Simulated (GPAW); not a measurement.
# Al K-edge XANES of La3AlC (Pm-3m)

Aim: the near-edge shape at the Al K edge of La3AlC (Pm-3m), and what the core hole does to it.

Calculated with GPAW 26.7.0; X-ray absorption from dipole matrix elements to empty bands, plane-wave PAW LDA, without spin-orbit coupling.

**1. Set-up**

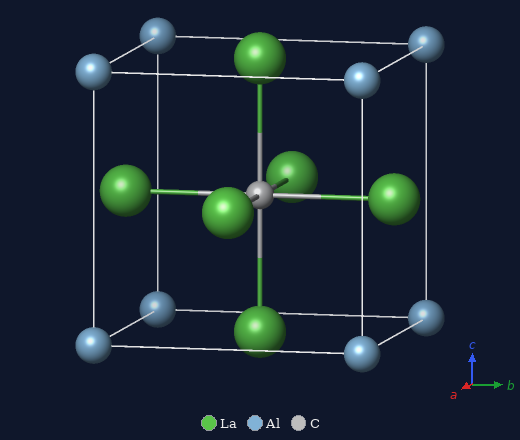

The starting structure, seen slightly off an axis (lanthanum green, aluminium light blue, carbon light grey). Some periodic images of atoms are drawn too.

Coordinates:

```xyz
5
Lattice="5.2051 0.0000 0.0000 0.0000 5.2051 0.0000 0.0000 0.0000 5.2051" Properties=species:S:1:pos:R:3 pbc="T T T"
La    0.0000    2.6026    2.6026
La    2.6026    0.0000    2.6026
La    2.6026    2.6026    0.0000
Al    0.0000    0.0000    0.0000
C     2.6026    2.6026    2.6026
```

**2. Ground state of the crystal**

The ground state comes first: it tells whether the system has a gap, which decides how the excited electron is treated.

File scf.py:

```python
import numpy as np
from ase import Atoms
from ase.parallel import parprint, paropen
from gpaw import GPAW, PW, FermiDirac, Mixer, MixerDif, setup_paths
from gpaw.test import gen
setup_paths.insert(0, '.')
gen('Al', name='nch1s', xcname='LDA', corehole=(1, 0, 0), write_xml=True)
from gpaw.mpi import world
world.barrier()

atoms = Atoms('La3AlC',
    cell=[[5.205131, 0, 0],
     [0, 5.205131, 0],
     [0, 0, 5.205131]],
    scaled_positions=[[0, 0.5, 0.5],
     [0.5, 0, 0.5],
     [0.5, 0.5, 0],
     [0, 0, 0],
     [0.5, 0.5, 0.5]],
    pbc=True)
atoms.calc = calc = GPAW(legacy_gpaw=True, mode=PW(430, force_complex_dtype=True), xc='LDA', setups={3: 'nch1s'},
    kpts={'size': (5, 5, 5), 'gamma': True}, occupations=FermiDirac(0.05),
    charge=0, mixer=Mixer(0.1, 5, 50), maxiter=150,
    convergence={'density': 0.0001, 'eigenstates': 1e-6}, txt='scf.txt')
energy = atoms.get_potential_energy() + calc.get_reference_energy()
ef = calc.get_fermi_level()
out = dict(energy=energy, fermi=ef, forces=atoms.get_forces().tolist())
parprint(f'all-electron energy {energy:.4f} eV, Fermi level {ef:.4f} eV')
ev = np.array([[calc.get_eigenvalues(k, s) for k in range(len(calc.get_ibz_k_points()))] for s in range(calc.get_number_of_spins())])
out['homo'], out['lumo'], out['counts'] = ev[ev < ef].max(), ev[ev > ef].min(), sorted(set((ev < ef).sum((0, 2)).tolist()))
out['filled'] = (ev[:, 0] < ef).sum(1).tolist()
import json
with paropen('out.json', 'w') as f:
    json.dump(out, f)
```

On the command line:

```sh
$ OMP_NUM_THREADS=1 mpirun -n 4 gpaw python scf.py
```

Numbers of over 12 decimals in the logs are rounded to 6 here.

Output:

```text
Input parameters:
  convergence: {density: 0.0001,
                eigenstates: 1e-06}
  kpts: {gamma: True,
         size: (5, 5, 5)}
  maxiter: 150
  mixer: {backend: pulay,
          beta: 0.1,
          method: separate,
          nmaxold: 5,
          weight: 50}
  mode: {ecut: 430.0,
         force_complex_dtype: True,
         name: pw}
  occupations: {fixmagmom: False,
                name: fermi-dirac,
                width: 0.05}
  setups: {3: nch1s}

Initialize ...

[... PAW data sets ...]

Reference energy: -700413.092585  # eV

Spin-paired calculation

[... convergence settings ...]
Symmetries present (total): 48
  [... symmetry matrices ...]

125 k-points: 5 x 5 x 5 Monkhorst-Pack grid
10 k-points in the irreducible part of the Brillouin zone
       k-points in crystal coordinates                weights
   0:     0.00000000    0.00000000    0.00000000          1/125
   1:     0.20000000    0.00000000    0.00000000          6/125
   2:     0.20000000    0.20000000    0.00000000         12/125
   3:     0.20000000    0.20000000    0.20000000          8/125
   4:     0.40000000    0.00000000    0.00000000          6/125
   5:     0.40000000    0.20000000    0.00000000         24/125
   6:     0.40000000    0.20000000    0.20000000         24/125
   7:     0.40000000    0.40000000    0.00000000         12/125
   8:     0.40000000    0.40000000    0.20000000         24/125
   9:     0.40000000    0.40000000    0.40000000          8/125

Wave functions: Plane wave expansion
  Cutoff energy: 430.000 eV
  Number of coefficients (min, max): 2839, 2897
  Pulay-stress correction: 0.000000 eV/Ang^3 (de/decut=0.000000)
  Using FFTW library
  Wavefunction extrapolation:
    Improved wavefunction reuse through dual PAW basis

Occupation numbers: Fermi-Dirac:
  width: 0.0500  # eV

Eigensolver
   Davidson(niter=2)

Densities:
  Coarse grid: 25*25*25 grid
  Fine grid: 50*50*50 grid
  Total Charge: 0.000000

Density mixing:
  Method: separate
  Backend: pulay
  Linear mixing parameter: 0.1
  old densities: 5
  Width of damping distribution: 1.1
  Damping of long wavelength oscillations: 50

[... Hamiltonian set-up ...]
Number of atoms: 5
Number of atomic orbitals: 68
Number of bands in calculation: 28
Number of valence electrons: 40
Bands to converge: occupied

... initialized

Initializing position-dependent things.

Density initialized from atomic densities
Creating initial wave functions:
  28 bands from LCAO basis set

Positions:
   0 La     0.000000    2.602565    2.602565    ( 0.0000,  0.0000,  0.0000)
   1 La     2.602565    0.000000    2.602565    ( 0.0000,  0.0000,  0.0000)
   2 La     2.602565    2.602565    0.000000    ( 0.0000,  0.0000,  0.0000)
   3 Al     0.000000    0.000000    0.000000    ( 0.0000,  0.0000,  0.0000)
   4 C      2.602565    2.602565    2.602565    ( 0.0000,  0.0000,  0.0000)

Unit cell:
           periodic     x           y           z      points  spacing
  1. axis:    yes    5.205131    0.000000    0.000000    25     0.2082
  2. axis:    yes    0.000000    5.205131    0.000000    25     0.2082
  3. axis:    yes    0.000000    0.000000    5.205131    25     0.2082

  Lengths:   5.205131   5.205131   5.205131
  Angles:   90.000000  90.000000  90.000000

Effective grid spacing dv^(1/3) = 0.2082

iter:   1   -34.898456
iter:   2   -32.267454   -0.01  -0.96
iter:   3   -31.324637   +0.33  -1.05
iter:   4   -31.613980   -0.08  -1.33
iter:   5   -32.257321   -0.18  -1.23
iter:   6   -31.442514   +0.12  -1.24
iter:   7   -31.066918   -0.76  -1.51
iter:   8   -31.048968   -0.93  -2.01
iter:   9   -31.048266c  -1.51  -2.03
iter:  10   -31.042818c  -1.35  -2.34
iter:  11   -31.043563c  -1.97  -2.52
iter:  12   -31.054474c  -1.70  -2.55
iter:  13   -31.044243c  -2.41  -2.24
iter:  14   -31.042968c  -2.34  -2.71
iter:  15   -31.043319c  -2.72  -2.92
[...]
iter:  19   -31.043243c  -4.16  -3.77
iter:  20   -31.043245c  -4.37  -3.84
iter:  21   -31.043250c  -4.54  -3.91
iter:  22   -31.043256c  -4.75  -4.11c
iter:  23   -31.043260c  -4.85  -4.20c
iter:  24   -31.043261c  -5.12  -4.56c
iter:  25   -31.043261c  -5.32  -4.72c
iter:  26   -31.043262c  -5.52  -4.86c
iter:  27   -31.043262c  -5.71  -4.98c
iter:  28   -31.043262c  -5.89  -5.03c
iter:  29   -31.043262c  -6.05c -5.10c

Converged after 29 iterations.

Dipole moment: (-0.000000, 0.000000, 0.000000) |e|*Ang

Energy contributions relative to reference atoms: (reference = -700413.092585)

Kinetic:        +37.260510
Potential:      -27.926538
External:        +0.000000
XC:             -38.671060
Entropy (-ST):   -0.036880
Local:           -1.687733
SIC:             +0.000000
--------------------------
Free energy:    -31.061702
Extrapolated:   -31.043262

Showing only first 2 kpts
 Kpt  Band  Eigenvalues  Occupancy
  0    18      7.60848    1.99991
  0    19      8.18224    0.35943
  0    20      8.18226    0.35929
  0    21      8.18226    0.35929

  1    18      7.71552    1.99919
  1    19      7.80047    1.99560
  1    20      8.20234    0.25562
  1    21      8.20236    0.25554

Fermi level: 8.10632

No gap
No difference between direct/indirect transitions

Forces in eV/Ang:
  0 La    0.00000   -0.00000    0.00000
  1 La    0.00000    0.00000    0.00000
  2 La    0.00000    0.00000    0.00000
  3 Al    0.00000    0.00000    0.00000
  4 C    -0.00000   -0.00000   -0.00000
Scalar-relativistic atomic LDA calculation for Al (Aluminium, Z=13)
Core hole in 1s state (1s occupation: 2.0)
450 radial gridpoints.
|------------------------------------------------|
|------------------------------------------------|
[... the atom generator's iteration count ...]

Energy contributions:
-------------------------
Kinetic:     +241.907748
XC:           -17.475820
Potential:   -466.184455
-------------------------
Total:       -241.752526

state      eigenvalue         ekin         rmax
-----------------------------------------------
1s^2.0 :   -55.275624    79.068605        0.079
2s^2.0 :    -3.950529    10.716381        0.498
2p^6.0 :    -2.562254     9.904148        0.428
3s^2.0 :    -0.287726     1.129441        2.062
3p^1.0 :    -0.102289     0.654006        2.636
-----------------------------------------------
(units: Bohr and Hartree)

Generating PAW setup
Kinetic energy of the core from tauc = 239.438228
Cutoffs:
rc(s)=2.050
rc(p)=2.050
rc(d)=2.050
rc(vbar)=1.845
rc(comp)=2.050
rc(nct)=2.050

Kinetic energy of the core states: 238.994859
Charge: 0.0
Core electrons: 10.0
Valence electrons: 3.0
Pseudo-core charge: 0.393537
Shape function alpha=2.380
Pseudo-electron charge 3.499916
state    eigenvalue         norm
--------------------------------
3s(2) :    -0.287726     1.053448
*s    :     0.712274
3p(1) :    -0.102289     0.999482
*p    :     0.897711
*d    :     0.000000
--------------------------------

Diagonalizing with gridspacing h=0.050

state   all-electron     PAW
-------------------------------
3s:      -0.287726    -0.287811
3p:      -0.102289    -0.102345
*d:                    0.027274
*f:                    0.064816
-------------------------------
all-electron energy -700444.1358 eV, Fermi level 8.1063 eV
```

The job ended after 10 s (4 MPI ranks of Intel Xeon Platinum 8488C (Sapphire Rapids), shared host; peak memory 0.2 GiB; 40 s of CPU time).

The mesh shows no gap, so the system is treated as a metal and the core electron is put at the Fermi level (neutral cell).

**3. Spectrum without a core hole, Al atom 4**

This cheap baseline ignores the attraction of the hole: it shows the absorber's empty states as they are in the ground state. The data set with a hole of occupation 0 only carries the core orbital.

The absorber has 12 La at 3.68 Å (cuboctahedral, site symmetry m-3m).

File xas.py:

```python
import numpy as np
from ase import Atoms
from ase.parallel import parprint, paropen
from gpaw import GPAW, PW, FermiDirac, Mixer, MixerDif, setup_paths
from gpaw.test import gen
setup_paths.insert(0, '.')
gen('Al', name='nch1s', xcname='LDA', corehole=(1, 0, 0), write_xml=True)
from gpaw.mpi import world
world.barrier()

atoms = Atoms('La3AlC',
    cell=[[5.205131, 0, 0],
     [0, 5.205131, 0],
     [0, 0, 5.205131]],
    scaled_positions=[[0, 0.5, 0.5],
     [0.5, 0, 0.5],
     [0.5, 0.5, 0],
     [0, 0, 0],
     [0.5, 0.5, 0.5]],
    pbc=True)
atoms.calc = calc = GPAW(legacy_gpaw=True, mode=PW(430, force_complex_dtype=True), xc='LDA', setups={3: 'nch1s'},
    kpts={'size': (7, 7, 7), 'gamma': True}, occupations=FermiDirac(0.1),
    charge=0, mixer=Mixer(0.1, 5, 50), maxiter=150,
    convergence={'density': 0.0001, 'eigenstates': 1e-6}, txt='scf.txt')
energy = atoms.get_potential_energy() + calc.get_reference_energy()
ef = calc.get_fermi_level()
out = dict(energy=energy, fermi=ef, forces=atoms.get_forces().tolist())
parprint(f'all-electron energy {energy:.4f} eV, Fermi level {ef:.4f} eV')
ev = np.array([[calc.get_eigenvalues(k, s) for k in range(len(calc.get_ibz_k_points()))] for s in range(calc.get_number_of_spins())])
out['homo'], out['lumo'], out['counts'] = ev[ev < ef].max(), ev[ev > ef].min(), sorted(set((ev < ef).sum((0, 2)).tolist()))
out['filled'] = (ev[:, 0] < ef).sum(1).tolist()

from ase.units import Ha
from gpaw.xas import dipole_matrix_elements
nb = int(calc.get_number_of_electrons() / 2) + 102
top, nb = nb, nb + 8 + nb // 12
nscf = calc.fixed_density(kpts={'size': (5, 5, 5), 'gamma': True}, nbands=nb,
    convergence={'bands': top, 'eigenstates': 5e-3}, maxiter=60, txt='nscf.txt')
cell = atoms.cell.array
ops = [cell.T @ U.T @ np.linalg.inv(cell.T) for U in nscf.wfs.kd.symmetry.op_scc]
E = np.arange(-25, 34, 0.1)
fwhm = np.interp(E, [4, 25], [0.9, 3.5])
Y, X, zero, highest = 0, 0, 1e9, 1e9
for spin in range(nscf.get_number_of_spins()):
    wfs = nscf.wfs
    mine = wfs.bd.get_slice()  # this rank's bands
    A = dipole_matrix_elements(wfs.setups[3])
    eps = np.zeros((wfs.kd.nibzkpts, nb))
    d = np.zeros((3, A.shape[1], wfs.kd.nibzkpts, nb), complex)
    for kpt in wfs.kpt_u:
        if kpt.s == spin and 3 in kpt.P_ani:
            eps[kpt.k, mine] = kpt.eps_n * Ha
            d[:, :, kpt.k, mine] = (kpt.weight * wfs.nspins / 2) ** 0.5 * np.inner(A, kpt.P_ani[3])
    world.sum(eps)
    world.sum(d)
    T = np.einsum('amkn,bmkn->abkn', d, d.conj()).real
    T = sum(np.einsum('ai,ijkn,bj->abkn', R, T, R) for R in ops) / len(ops)
    empty = eps > ef
    zero, highest = min(zero, eps[empty].min()), min(highest, eps[:, top - 1].min())
    lines = [(eps, T, empty)] if spin == 0 else lines + [(eps, T, empty)]
for eps, T, empty in lines:
    f = np.einsum('aakn->akn', T).reshape(3, -1)
    x = eps.ravel() - zero
    w = np.interp(x, E, fwhm) / 2.35482
    g = np.exp(-0.5 * ((E[:, None] - x) / w) ** 2) / (w * (2 * np.pi) ** 0.5)
    Y = Y + (f * empty.ravel()) @ g.T
    X = X + (f * ~empty.ravel()) @ g.T
out.update(E=E.round(2).tolist(), xas=Y.tolist(), xes=X.tolist(), zero=zero, valid=highest - zero, nk=len(eps), nb=nb)
for i in range(0, len(E), 10):
    parprint(f'{E[i]:7.2f}', *(f'{v:10.3e}' for v in Y[:, i]))
import json
with paropen('out.json', 'w') as f:
    json.dump(out, f)
```

On the command line:

```sh
$ OMP_NUM_THREADS=1 mpirun -n 4 gpaw python xas.py
```

Output:

```text
Input parameters:
  convergence: {density: 0.0001,
                eigenstates: 1e-06}
  kpts: {gamma: True,
         size: (7, 7, 7)}
  maxiter: 150
  mixer: {backend: pulay,
          beta: 0.1,
          method: separate,
          nmaxold: 5,
          weight: 50}
  mode: {ecut: 430.0,
         force_complex_dtype: True,
         name: pw}
  occupations: {fixmagmom: False,
                name: fermi-dirac,
[...]
*p    :     0.897711
*d    :     0.000000
--------------------------------

Diagonalizing with gridspacing h=0.050

state   all-electron     PAW
-------------------------------
3s:      -0.287726    -0.287811
3p:      -0.102289    -0.102345
*d:                    0.027274
*f:                    0.064816
-------------------------------
all-electron energy -700444.1284 eV, Fermi level 8.1177 eV
[...]
32.00  4.679e-06  4.679e-06  4.679e-06
  33.00  5.368e-06  5.368e-06  5.368e-06
[key lines of the parts left out:]
Converged after 32 iterations.
Dipole moment: (0.000000, 0.000000, 0.000000) |e|*Ang
Free energy:    -31.102179
Fermi level: 8.11775
```

Run time: 25 s. Hardware: 4 MPI ranks; peak memory 0.28 GiB.

The Al K spectrum, Al atom 4, no core hole (energy from the lowest empty level; intensity scaled to a mean of 1 over the first 20 eV):

| E (eV) | intensity |
| --- | --- |
| -2.0 | 0.00 |
| -0.5 | 0.11 |
| 1.0 | 0.62 |
| 2.5 | 0.37 |
| 4.0 | 0.50 |
| 5.5 | 2.59 |
| 7.0 | 1.68 |
| 8.5 | 1.38 |
| 10.0 | 1.14 |
| 11.5 | 0.94 |
| 13.0 | 0.43 |
| 14.5 | 0.41 |
| 16.0 | 0.79 |
| 17.5 | 1.29 |
| 19.0 | 1.37 |
| 20.5 | 1.22 |
| 22.0 | 1.16 |
| 23.5 | 1.07 |
| 25.0 | 0.99 |
| 26.5 | 0.85 |
| 28.0 | 0.76 |
| 29.5 | 0.66 |

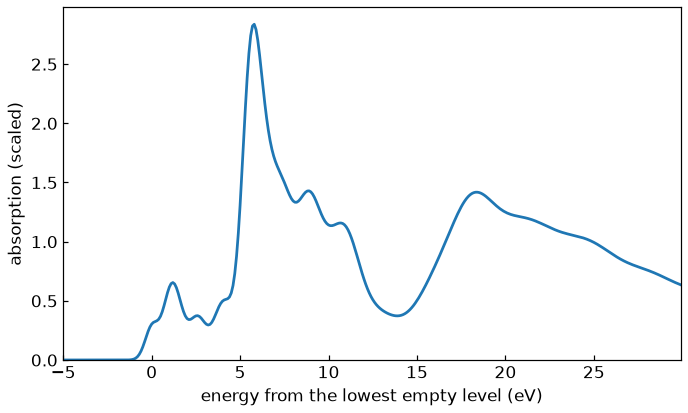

The Al K edge, Al atom 4, no core hole: main maxima at 5.8, 8.9 and 18.4 eV.

Main maxima below 24 eV (height): 1.2 eV (0.65), 5.8 eV (2.84), 8.9 eV (1.43) and 18.4 eV (1.42). A K edge sees empty p states on the absorber.

The same matrix elements for filled bands give the Al K emission of Al atom 4 (ground-state approximation; energy from the lowest empty level, largest value 1):

| E (eV) | emission |
| --- | --- |
| -24.0 | 0.00 |
| -22.5 | 0.00 |
| -21.0 | 0.00 |
| -19.5 | 0.00 |
| -18.0 | 0.00 |
| -16.5 | 0.00 |
| -15.0 | 0.00 |
| -13.5 | 0.00 |
| -12.0 | 0.00 |
| -10.5 | 0.00 |
| -9.0 | 0.00 |
| -7.5 | 0.00 |
| -6.0 | 0.00 |
| -4.5 | 0.00 |
| -3.0 | 0.01 |
| -1.5 | 0.42 |
| 0.0 | 0.38 |
| 1.5 | 0.00 |
| 3.0 | 0.00 |

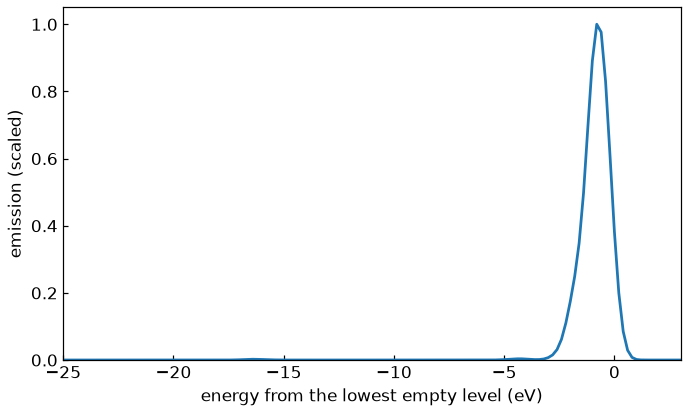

X-ray emission from the filled bands.

Emission maxima: -0.8 eV (1.00).

**4. Reference energy of the supercell**

The photon energy needs a difference of total energies, so the cell and mesh of the coming hole run are first run without a hole.

Changes to scf.py since step 2:

```diff
@@ -10,14 +10,19 @@
 
-atoms = Atoms('La3AlC',
-    cell=[[5.205131, 0, 0],
-     [0, 5.205131, 0],
-     [0, 0, 5.205131]],
-    scaled_positions=[[0, 0.5, 0.5],
-     [0.5, 0, 0.5],
+atoms = Atoms('La6Al2C2',
+    cell=[[5.205131, 0, 5.205131],
+     [0, 5.205131, 5.205131],
+     [-5.205131, 0, 5.205131]],
+    scaled_positions=[[0, 0.5, 0],
+     [0.5, 0.5, 0.5],
+     [0.5, 0, 0],
+     [0, 0, 0.5],
+     [0, 0.5, 0.5],
      [0.5, 0.5, 0],
      [0, 0, 0],
-     [0.5, 0.5, 0.5]],
+     [0.5, 0, 0.5],
+     [0.25, 0.5, 0.75],
+     [0.75, 0.5, 0.25]],
     pbc=True)
-atoms.calc = calc = GPAW(legacy_gpaw=True, mode=PW(430, force_complex_dtype=True), xc='LDA', setups={3: 'nch1s'},
-    kpts={'size': (5, 5, 5), 'gamma': True}, occupations=FermiDirac(0.05),
+atoms.calc = calc = GPAW(legacy_gpaw=True, mode=PW(430, force_complex_dtype=True), xc='LDA', setups={6: 'nch1s'},
+    kpts={'size': (4, 4, 4), 'gamma': True}, occupations=FermiDirac(0.1),
     charge=0, mixer=Mixer(0.1, 5, 50), maxiter=150,
```

On the command line:

```sh
$ OMP_NUM_THREADS=1 mpirun -n 4 gpaw python scf.py
```

Output:

```text
Input parameters:
  convergence: {density: 0.0001,
                eigenstates: 1e-06}
  kpts: {gamma: True,
         size: (4, 4, 4)}
  maxiter: 150
  mixer: {backend: pulay,
          beta: 0.1,
          method: separate,
          nmaxold: 5,
          weight: 50}
  mode: {ecut: 430.0,
         force_complex_dtype: True,
         name: pw}
  occupations: {fixmagmom: False,
                name: fermi-dirac,
[...]
3s(2) :    -0.287726     1.053448
*s    :     0.712274
3p(1) :    -0.102289     0.999482
*p    :     0.897711
*d    :     0.000000
--------------------------------

Diagonalizing with gridspacing h=0.050

state   all-electron     PAW
-------------------------------
3s:      -0.287726    -0.287811
3p:      -0.102289    -0.102345
*d:                    0.027274
*f:                    0.064816
-------------------------------
all-electron energy -1400888.2556 eV, Fermi level 8.1235 eV
[key lines of the parts left out:]
Converged after 32 iterations.
Dipole moment: (0.000000, 0.000000, -0.000000) |e|*Ang
Free energy:    -62.205015
Fermi level: 8.12347
```

Elapsed: 34 s, on 4 MPI ranks; peak memory 0.34 GiB.

Reference energy: -1400888.256 eV with the cores included.

[end of part 1 of 3]

[Banner, clock and machine lines of the logs are left out without a mark of their own.]

[Logs are printed without paths, hosts, clocks, repeated set-up lines and the standing remarks that a program may print on its own settings, such as how far it seeks lower states.]

[Hosts, paths, dates, database ids (printed as entryN), source tags and the programs' standing remarks are cut or masked in the printed files.]

[Lists of maxima count a maximum above −3 eV only where it reaches 4 % of the highest in the window and stands out from its surroundings by 2 % of it (1.5 % where it reaches 55 %); shoulders and weaker maxima are passed over, and of the rest the first, up to two pre-edge ones and the few strongest are named.]
